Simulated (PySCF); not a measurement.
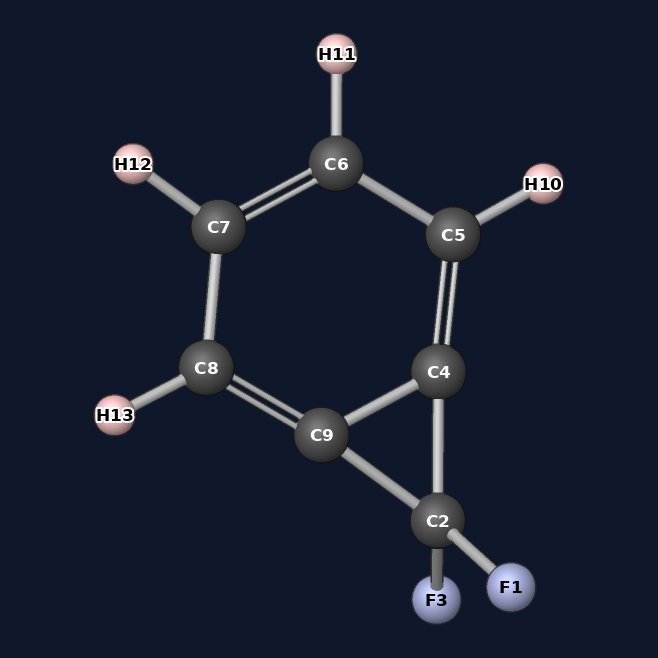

The questions are on Mulliken charges. The geometry was computed by an optimisation with GFN2-xTB. No frequency run is at hand to confirm it as a minimum. Properties computed with PBE0/pcSseg-1, gas phase (PySCF 2.14.0).

List the Mulliken charges.

| atom | value (e) |
| --- | --- |
| F1 | −0.27 |
| C2 | 0.54 |
| F3 | −0.27 |
| C4 | −0.06 |
| C5 | −0.04 |
| C6 | −0.10 |
| C7 | −0.10 |
| C8 | −0.04 |
| C9 | −0.06 |
| H10 | 0.11 |
| H11 | 0.11 |
| H12 | 0.11 |
| H13 | 0.11 |

Mulliken values depend strongly on the basis set and can even reverse the polarity of a bond.

Timing: a run of the PBE0/pcSseg-1 NMR shielding calculation behind this (13 atoms in its input) took 22 s of wall time on one thread of Intel Xeon Platinum 8488C, with a peak memory of 0.76 GiB. The host was shared with other jobs.
